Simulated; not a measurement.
## Si2H3F3: molecular dynamics (part 1 of 3)

System: Si2H3F3.
Method: RKS B3LYP-D4/6-31G*.

It belongs to a series of runs on one base structure; here: dynamics from the last frame of an earlier run. Figures and captions count atoms from 1; the log counts them from 0 in places.

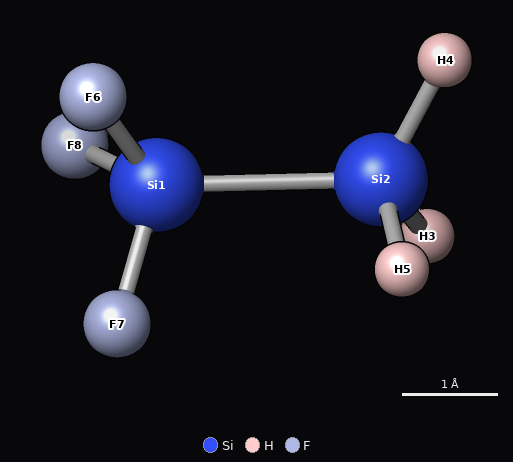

**Figure 1.** The structure as given in the input (ball-and-stick view, seen at a tilt; atoms are numbered from 1 in the order of the input). Bond lengths as drawn: F–Si 1.56 to 1.58 Å, H–Si 1.48 Å and Si–Si 2.37 Å.

Summary

```csv
quantity,value
outcome,finished
mean temperature over the second half,531 K
trajectory,"150 steps, 75 fs"
ensemble,nvt_nose_hoover
temperature in the input,700.0 K
time step,0.5 fs
potential energy (last step),−23959.6743 eV
mean-field energy (last step),−23959.3936 eV
largest force (length of the vector) (last step),3.803 eV/Å
hardware,"1 thread of Arm Neoverse N1, 24 GiB of memory available, shared host"
wall time,16 min
peak memory,0.18 GiB
```

Remarks

So short a trajectory is not equilibrated.

Input file
```yaml
crystal:
  periodic: [false, false, false]
  atoms:
    - { symbol: Si, position_ang: [-0.014823, -0.054728, -0.007803] }
    - { symbol: Si, position_ang: [-0.021874, 0.046291, 2.355402] }
    - { symbol: H, position_ang: [-1.291329, -0.490347, 2.884954] }
    - { symbol: H, position_ang: [1.186381, -0.412892, 3.066333] }
    - { symbol: H, position_ang: [-0.023854, 1.52556, 2.455388] }
    - { symbol: F, position_ang: [1.402199, 0.127448, -0.690635] }
    - { symbol: F, position_ang: [-0.845989, 1.188697, -0.527073] }
    - { symbol: F, position_ang: [-0.493617, -1.336689, -0.766759] }
basis:
  gaussian: { orbitals: "6-31G*" }
hamiltonian:
  xc: b3lyp
  dispersion: d4
md:
  timestep: 0.5
  n_steps: 150
  ensemble: nvt_nose_hoover
  temperature: 700.0
  initial_velocities: maxwell_boltzmann
  seed: 553096
```

Launched with:
```bash
dft run input.yaml --threads 1 --pin off --max-ram 2048MiB --backend cpu --events-out ev --progress --plain --runs-dir out
```

Log
```
Engine: dft, aarch64-unknown-linux-gnu
Functional definition: B3LYP
  parameter a0 = 0.2
  parameter ax = 0.72
  parameter ac = 0.81
  exchange = (1 - a0 - ax)*slater_x + ax*b88_x + a0*exact_x
  correlation = (1 - ac)*vwn_rpa_c + ac*lyp_c
853 factors; integrals over basis functions are off by at most 7.8e-4 eV
mean field evaluation 1: about -23955.9180 eV, gradient 4.9e1 eV
mean field evaluation 2: about -23951.4363 eV, gradient 7.5e1 eV
mean field evaluation 4: about -23959.4112 eV, gradient 7.6e-1 eV
mean field evaluation 8: about -23959.4328 eV, gradient 1.1e-2 eV
mean field -23959.43280577 eV, -880.4929153252 hartree, gradient 6.7e-5 eV, S^2 0.000000; 0 other end points of the search recorded, 0 dependent functions left out
the calculation of the forces begins
reference -23959.43305783 eV, -880.4929245883 hartree; 29, 29 occupied and 60, 60 virtual orbitals, 853 factors
md step     0: t =     0.00 fs  T =   700.0 K  F+E_penalty+E_count = -23959.70870106 eV  E_kin = 0.542892 eV  conserved = -23959.16580906 eV  (24 SCF iters)
these checks for a lower state are left out or cut short: starts, cluster_reference, orbital_swaps, neighbouring_geometries, increment
853 factors; integrals over basis functions are off by at most 7.6e-4 eV
mean field evaluation 16: about -23959.4098 eV, gradient 1.6e-3 eV
mean field -23959.42985154 eV, -880.4928067592 hartree, gradient 6.6e-5 eV, S^2 0.000000; 0 other end points of the search recorded, 0 dependent functions left out
the calculation of the forces begins
reference -23959.43010348 eV, -880.4928160177 hartree; 29, 29 occupied and 60, 60 virtual orbitals, 853 factors
md step     1: t =     0.50 fs  T =   696.6 K  F+E_penalty+E_count = -23959.70596751 eV  E_kin = 0.540247 eV  conserved = -23959.16572007 eV  (25 SCF iters, 3 dispersion substeps)
[... from here on the SCF iterations and repeated set-up lines of each step are left out, up to the last step ...]
md step     2: t =     1.00 fs  T =   679.8 K  F+E_penalty+E_count = -23959.69272359 eV  E_kin = 0.527199 eV  conserved = -23959.16552473 eV  (25 SCF iters, 3 dispersion substeps)
md step     3: t =     1.50 fs  T =   653.5 K  F+E_penalty+E_count = -23959.67206522 eV  E_kin = 0.506811 eV  conserved = -23959.16525502 eV  (25 SCF iters, 3 dispersion substeps)
md step     4: t =     2.00 fs  T =   623.1 K  F+E_penalty+E_count = -23959.64822106 eV  E_kin = 0.483258 eV  conserved = -23959.16496701 eV  (25 SCF iters, 3 dispersion substeps)
md step     5: t =     2.50 fs  T =   594.4 K  F+E_penalty+E_count = -23959.62567498 eV  E_kin = 0.460955 eV  conserved = -23959.16472918 eV  (25 SCF iters, 3 dispersion substeps)
md step     6: t =     3.00 fs  T =   571.9 K  F+E_penalty+E_count = -23959.60811867 eV  E_kin = 0.443535 eV  conserved = -23959.16460045 eV  (23 SCF iters, 3 dispersion substeps)
md step     7: t =     3.50 fs  T =   558.3 K  F+E_penalty+E_count = -23959.59755364 eV  E_kin = 0.432973 eV  conserved = -23959.16460934 eV  (23 SCF iters, 3 dispersion substeps)
md step     8: t =     4.00 fs  T =   553.4 K  F+E_penalty+E_count = -23959.59385495 eV  E_kin = 0.429157 eV  conserved = -23959.16474299 eV  (23 SCF iters, 3 dispersion substeps)
md step     9: t =     4.50 fs  T =   554.5 K  F+E_penalty+E_count = -23959.59495806 eV  E_kin = 0.430070 eV  conserved = -23959.16495344 eV  (23 SCF iters, 3 dispersion substeps)
md step    10: t =     5.00 fs  T =   557.7 K  F+E_penalty+E_count = -23959.59758713 eV  E_kin = 0.432503 eV  conserved = -23959.16517519 eV  (23 SCF iters, 3 dispersion substeps)
md step    11: t =     5.50 fs  T =   558.3 K  F+E_penalty+E_count = -23959.59825141 eV  E_kin = 0.433023 eV  conserved = -23959.16534870 eV  (26 SCF iters, 3 dispersion substeps)
md step    12: t =     6.00 fs  T =   553.0 K  F+E_penalty+E_count = -23959.59416944 eV  E_kin = 0.428887 eV  conserved = -23959.16543625 eV  (26 SCF iters, 3 dispersion substeps)
md step    13: t =     6.50 fs  T =   539.8 K  F+E_penalty+E_count = -23959.58387169 eV  E_kin = 0.418637 eV  conserved = -23959.16542641 eV  (26 SCF iters, 3 dispersion substeps)
md step    14: t =     7.00 fs  T =   518.7 K  F+E_penalty+E_count = -23959.56739564 eV  E_kin = 0.402297 eV  conserved = -23959.16533157 eV  (23 SCF iters, 3 dispersion substeps)
md step    15: t =     7.50 fs  T =   491.5 K  F+E_penalty+E_count = -23959.54612164 eV  E_kin = 0.381222 eV  conserved = -23959.16517777 eV  (23 SCF iters, 3 dispersion substeps)
md step    16: t =     8.00 fs  T =   461.2 K  F+E_penalty+E_count = -23959.52238468 eV  E_kin = 0.357714 eV  conserved = -23959.16499608 eV  (23 SCF iters, 3 dispersion substeps)
md step    17: t =     8.50 fs  T =   431.4 K  F+E_penalty+E_count = -23959.49899734 eV  E_kin = 0.334558 eV  conserved = -23959.16481504 eV  (23 SCF iters, 3 dispersion substeps)
md step    18: t =     9.00 fs  T =   405.6 K  F+E_penalty+E_count = -23959.47879268 eV  E_kin = 0.314564 eV  conserved = -23959.16465819 eV  (23 SCF iters, 3 dispersion substeps)
md step    19: t =     9.50 fs  T =   387.1 K  F+E_penalty+E_count = -23959.46424412 eV  E_kin = 0.300188 eV  conserved = -23959.16454223 eV  (26 SCF iters, 3 dispersion substeps)
md step    20: t =    10.00 fs  T =   378.1 K  F+E_penalty+E_count = -23959.45718806 eV  E_kin = 0.293259 eV  conserved = -23959.16447749 eV  (24 SCF iters, 3 dispersion substeps)
md step    21: t =    10.50 fs  T =   380.1 K  F+E_penalty+E_count = -23959.45864767 eV  E_kin = 0.294794 eV  conserved = -23959.16446987 eV  (23 SCF iters, 3 dispersion substeps)
md step    22: t =    11.00 fs  T =   393.2 K  F+E_penalty+E_count = -23959.46874163 eV  E_kin = 0.304915 eV  conserved = -23959.16451978 eV  (23 SCF iters, 3 dispersion substeps)
md step    23: t =    11.50 fs  T =   416.3 K  F+E_penalty+E_count = -23959.48667113 eV  E_kin = 0.322827 eV  conserved = -23959.16462326 eV  (23 SCF iters, 3 dispersion substeps)
md step    24: t =    12.00 fs  T =   447.3 K  F+E_penalty+E_count = -23959.51077861 eV  E_kin = 0.346884 eV  conserved = -23959.16477345 eV  (23 SCF iters, 3 dispersion substeps)
md step    25: t =    12.50 fs  T =   483.2 K  F+E_penalty+E_count = -23959.53867658 eV  E_kin = 0.374713 eV  conserved = -23959.16495589 eV  (23 SCF iters, 3 dispersion substeps)
md step    26: t =    13.00 fs  T =   520.2 K  F+E_penalty+E_count = -23959.56747035 eV  E_kin = 0.403440 eV  conserved = -23959.16515162 eV  (23 SCF iters, 3 dispersion substeps)
md step    27: t =    13.50 fs  T =   554.4 K  F+E_penalty+E_count = -23959.59406945 eV  E_kin = 0.429998 eV  conserved = -23959.16533618 eV  (24 SCF iters, 3 dispersion substeps)
md step    28: t =    14.00 fs  T =   582.2 K  F+E_penalty+E_count = -23959.61558543 eV  E_kin = 0.451526 eV  conserved = -23959.16547983 eV  (24 SCF iters, 3 dispersion substeps)
md step    29: t =    14.50 fs  T =   600.6 K  F+E_penalty+E_count = -23959.62978868 eV  E_kin = 0.465821 eV  conserved = -23959.16555503 eV  (26 SCF iters, 3 dispersion substeps)
md step    30: t =    15.00 fs  T =   608.3 K  F+E_penalty+E_count = -23959.63554460 eV  E_kin = 0.471766 eV  conserved = -23959.16553999 eV  (26 SCF iters, 3 dispersion substeps)
md step    31: t =    15.50 fs  T =   605.6 K  F+E_penalty+E_count = -23959.63313544 eV  E_kin = 0.469646 eV  conserved = -23959.16542858 eV  (26 SCF iters, 3 dispersion substeps)
md step    32: t =    16.00 fs  T =   594.7 K  F+E_penalty+E_count = -23959.62433678 eV  E_kin = 0.461217 eV  conserved = -23959.16523771 eV  (26 SCF iters, 3 dispersion substeps)
md step    33: t =    16.50 fs  T =   579.5 K  F+E_penalty+E_count = -23959.61214518 eV  E_kin = 0.449434 eV  conserved = -23959.16500756 eV  (23 SCF iters, 3 dispersion substeps)
md step    34: t =    17.00 fs  T =   564.5 K  F+E_penalty+E_count = -23959.60014173 eV  E_kin = 0.437821 eV  conserved = -23959.16479553 eV  (23 SCF iters, 3 dispersion substeps)
md step    35: t =    17.50 fs  T =   553.9 K  F+E_penalty+E_count = -23959.59160174 eV  E_kin = 0.429593 eV  conserved = -23959.16466119 eV  (23 SCF iters, 3 dispersion substeps)
md step    36: t =    18.00 fs  T =   550.3 K  F+E_penalty+E_count = -23959.58859432 eV  E_kin = 0.426783 eV  conserved = -23959.16464482 eV  (23 SCF iters, 3 dispersion substeps)
md step    37: t =    18.50 fs  T =   554.0 K  F+E_penalty+E_count = -23959.59137833 eV  E_kin = 0.429646 eV  conserved = -23959.16475108 eV  (23 SCF iters, 3 dispersion substeps)
md step    38: t =    19.00 fs  T =   562.9 K  F+E_penalty+E_count = -23959.59832451 eV  E_kin = 0.436587 eV  conserved = -23959.16494848 eV  (23 SCF iters, 3 dispersion substeps)
md step    39: t =    19.50 fs  T =   573.3 K  F+E_penalty+E_count = -23959.60639255 eV  E_kin = 0.444624 eV  conserved = -23959.16517986 eV  (22 SCF iters, 3 dispersion substeps)
md step    40: t =    20.00 fs  T =   580.5 K  F+E_penalty+E_count = -23959.61199134 eV  E_kin = 0.450225 eV  conserved = -23959.16538501 eV  (26 SCF iters, 3 dispersion substeps)
md step    41: t =    20.50 fs  T =   580.5 K  F+E_penalty+E_count = -23959.61191088 eV  E_kin = 0.450227 eV  conserved = -23959.16551592 eV  (25 SCF iters, 3 dispersion substeps)
md step    42: t =    21.00 fs  T =   570.6 K  F+E_penalty+E_count = -23959.60405624 eV  E_kin = 0.442552 eV  conserved = -23959.16555095 eV  (26 SCF iters, 3 dispersion substeps)
md step    43: t =    21.50 fs  T =   550.0 K  F+E_penalty+E_count = -23959.58781030 eV  E_kin = 0.426579 eV  conserved = -23959.16549179 eV  (26 SCF iters, 3 dispersion substeps)
md step    44: t =    22.00 fs  T =   519.8 K  F+E_penalty+E_count = -23959.56402657 eV  E_kin = 0.403138 eV  conserved = -23959.16535783 eV  (26 SCF iters, 3 dispersion substeps)
md step    45: t =    22.50 fs  T =   482.5 K  F+E_penalty+E_count = -23959.53474148 eV  E_kin = 0.374233 eV  conserved = -23959.16517862 eV  (23 SCF iters, 3 dispersion substeps)
md step    46: t =    23.00 fs  T =   441.8 K  F+E_penalty+E_count = -23959.50273498 eV  E_kin = 0.342612 eV  conserved = -23959.16498390 eV  (23 SCF iters, 3 dispersion substeps)
md step    47: t =    23.50 fs  T =   401.4 K  F+E_penalty+E_count = -23959.47106380 eV  E_kin = 0.311306 eV  conserved = -23959.16479888 eV  (23 SCF iters, 3 dispersion substeps)
md step    48: t =    24.00 fs  T =   365.2 K  F+E_penalty+E_count = -23959.44264690 eV  E_kin = 0.283214 eV  conserved = -23959.16464426 eV  (23 SCF iters, 3 dispersion substeps)
md step    49: t =    24.50 fs  T =   336.2 K  F+E_penalty+E_count = -23959.41993658 eV  E_kin = 0.260777 eV  conserved = -23959.16453343 eV  (23 SCF iters, 3 dispersion substeps)
md step    50: t =    25.00 fs  T =   316.9 K  F+E_penalty+E_count = -23959.40469399 eV  E_kin = 0.245751 eV  conserved = -23959.16447515 eV  (23 SCF iters, 3 dispersion substeps)
md step    51: t =    25.50 fs  T =   308.3 K  F+E_penalty+E_count = -23959.39785291 eV  E_kin = 0.239071 eV  conserved = -23959.16447262 eV  (23 SCF iters, 3 dispersion substeps)
md step    52: t =    26.00 fs  T =   310.5 K  F+E_penalty+E_count = -23959.39946439 eV  E_kin = 0.240793 eV  conserved = -23959.16452488 eV  (23 SCF iters, 3 dispersion substeps)
md step    53: t =    26.50 fs  T =   322.5 K  F+E_penalty+E_count = -23959.40870967 eV  E_kin = 0.250111 eV  conserved = -23959.16462741 eV  (23 SCF iters, 3 dispersion substeps)
md step    54: t =    27.00 fs  T =   342.2 K  F+E_penalty+E_count = -23959.42398014 eV  E_kin = 0.265428 eV  conserved = -23959.16477039 eV  (23 SCF iters, 3 dispersion substeps)
md step    55: t =    27.50 fs  T =   366.9 K  F+E_penalty+E_count = -23959.44303693 eV  E_kin = 0.284528 eV  conserved = -23959.16493798 eV  (23 SCF iters, 3 dispersion substeps)
md step    56: t =    28.00 fs  T =   393.0 K  F+E_penalty+E_count = -23959.46326275 eV  E_kin = 0.304815 eV  conserved = -23959.16510978 eV  (24 SCF iters, 3 dispersion substeps)
md step    57: t =    28.50 fs  T =   417.3 K  F+E_penalty+E_count = -23959.48200454 eV  E_kin = 0.323662 eV  conserved = -23959.16525945 eV  (24 SCF iters, 3 dispersion substeps)
md step    58: t =    29.00 fs  T =   436.9 K  F+E_penalty+E_count = -23959.49699660 eV  E_kin = 0.338833 eV  conserved = -23959.16535709 eV  (24 SCF iters, 3 dispersion substeps)
md step    59: t =    29.50 fs  T =   449.9 K  F+E_penalty+E_count = -23959.50681715 eV  E_kin = 0.348927 eV  conserved = -23959.16537685 eV  (24 SCF iters, 3 dispersion substeps)
md step    60: t =    30.00 fs  T =   456.2 K  F+E_penalty+E_count = -23959.51128418 eV  E_kin = 0.353775 eV  conserved = -23959.16530331 eV  (24 SCF iters, 3 dispersion substeps)
md step    61: t =    30.50 fs  T =   457.3 K  F+E_penalty+E_count = -23959.51167326 eV  E_kin = 0.354642 eV  conserved = -23959.16514100 eV  (24 SCF iters, 3 dispersion substeps)
md step    62: t =    31.00 fs  T =   456.6 K  F+E_penalty+E_count = -23959.51062302 eV  E_kin = 0.354136 eV  conserved = -23959.16491980 eV  (24 SCF iters, 3 dispersion substeps)
md step    63: t =    31.50 fs  T =   458.7 K  F+E_penalty+E_count = -23959.51164813 eV  E_kin = 0.355717 eV  conserved = -23959.16469372 eV  (26 SCF iters, 3 dispersion substeps)
md step    64: t =    32.00 fs  T =   467.9 K  F+E_penalty+E_count = -23959.51829333 eV  E_kin = 0.362868 eV  conserved = -23959.16452873 eV  (23 SCF iters, 3 dispersion substeps)
md step    65: t =    32.50 fs  T =   487.5 K  F+E_penalty+E_count = -23959.53312160 eV  E_kin = 0.378101 eV  conserved = -23959.16448215 eV  (23 SCF iters, 3 dispersion substeps)
md step    66: t =    33.00 fs  T =   518.5 K  F+E_penalty+E_count = -23959.55685058 eV  E_kin = 0.402116 eV  conserved = -23959.16457939 eV  (23 SCF iters, 3 dispersion substeps)
md step    67: t =    33.50 fs  T =   558.8 K  F+E_penalty+E_count = -23959.58796412 eV  E_kin = 0.433420 eV  conserved = -23959.16480522 eV  (23 SCF iters, 3 dispersion substeps)
md step    68: t =    34.00 fs  T =   604.2 K  F+E_penalty+E_count = -23959.62295584 eV  E_kin = 0.468566 eV  conserved = -23959.16510617 eV  (23 SCF iters, 3 dispersion substeps)
md step    69: t =    34.50 fs  T =   648.5 K  F+E_penalty+E_count = -23959.65713823 eV  E_kin = 0.502937 eV  conserved = -23959.16541173 eV  (26 SCF iters, 3 dispersion substeps)
md step    70: t =    35.00 fs  T =   685.7 K  F+E_penalty+E_count = -23959.68572425 eV  E_kin = 0.531807 eV  conserved = -23959.16565694 eV  (26 SCF iters, 3 dispersion substeps)
md step    71: t =    35.50 fs  T =   710.9 K  F+E_penalty+E_count = -23959.70483441 eV  E_kin = 0.551331 eV  conserved = -23959.16579931 eV  (26 SCF iters, 3 dispersion substeps)
md step    72: t =    36.00 fs  T =   721.0 K  F+E_penalty+E_count = -23959.71216707 eV  E_kin = 0.559208 eV  conserved = -23959.16582556 eV  (26 SCF iters, 3 dispersion substeps)
md step    73: t =    36.50 fs  T =   715.5 K  F+E_penalty+E_count = -23959.70723094 eV  E_kin = 0.554923 eV  conserved = -23959.16574645 eV  (26 SCF iters, 3 dispersion substeps)
md step    74: t =    37.00 fs  T =   695.8 K  F+E_penalty+E_count = -23959.69119705 eV  E_kin = 0.539609 eV  conserved = -23959.16558901 eV  (26 SCF iters, 3 dispersion substeps)
md step    75: t =    37.50 fs  T =   664.9 K  F+E_penalty+E_count = -23959.66649815 eV  E_kin = 0.515659 eV  conserved = -23959.16538482 eV  (26 SCF iters, 3 dispersion substeps)
md step    76: t =    38.00 fs  T =   626.9 K  F+E_penalty+E_count = -23959.63632893 eV  E_kin = 0.486226 eV  conserved = -23959.16516627 eV  (26 SCF iters, 3 dispersion substeps)
md step    77: t =    38.50 fs  T =   586.3 K  F+E_penalty+E_count = -23959.60414600 eV  E_kin = 0.454742 eV  conserved = -23959.16495853 eV  (26 SCF iters, 3 dispersion substeps)
md step    78: t =    39.00 fs  T =   547.3 K  F+E_penalty+E_count = -23959.57324883 eV  E_kin = 0.424484 eV  conserved = -23959.16478196 eV  (23 SCF iters, 3 dispersion substeps)
md step    79: t =    39.50 fs  T =   513.5 K  F+E_penalty+E_count = -23959.54645356 eV  E_kin = 0.398258 eV  conserved = -23959.16465021 eV  (23 SCF iters, 3 dispersion substeps)
md step    80: t =    40.00 fs  T =   487.6 K  F+E_penalty+E_count = -23959.52586739 eV  E_kin = 0.378170 eV  conserved = -23959.16457181 eV  (23 SCF iters, 3 dispersion substeps)
md step    81: t =    40.50 fs  T =   471.2 K  F+E_penalty+E_count = -23959.51274567 eV  E_kin = 0.365477 eV  conserved = -23959.16455124 eV  (23 SCF iters, 3 dispersion substeps)
md step    82: t =    41.00 fs  T =   464.8 K  F+E_penalty+E_count = -23959.50741754 eV  E_kin = 0.360516 eV  conserved = -23959.16458952 eV  (23 SCF iters, 3 dispersion substeps)
```
